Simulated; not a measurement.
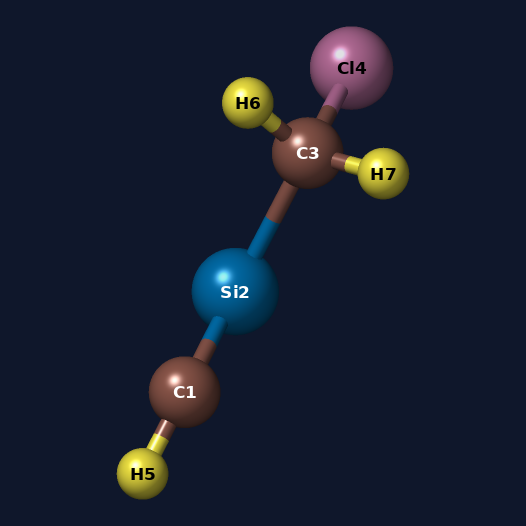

Atoms carry their numbers in the input. The computed structure is the end point of a PBE0-D4/def2-TZVP optimisation. No frequency run is at hand to confirm it as a minimum.

> What is the geometry at Si2?

Si2 has 2 neighbours (C1 at 1.64, C3 at 1.89 Å); the arrangement is bent.

> Describe the coordination of atom 3.

C3 has 4 neighbours (Si2 at 1.89, Cl4 at 1.78, H6 at 1.09, H7 at 1.09 Å); the arrangement is tetrahedral.

> How are the neighbours of atom 1 arranged?

C1 has 2 neighbours (Si2 at 1.64, H5 at 1.08 Å); the arrangement is bent.

> What is the dihedral angle C1–Si2–C3–Cl4?

179° in size, that is anti.

The PBE0-D4/def2-TZVP run behind this (7 atoms in its input) took 17 s of wall time on 2 threads of AMD EPYC 7B13. The host was shared, so the time is rough. The program was a development build.
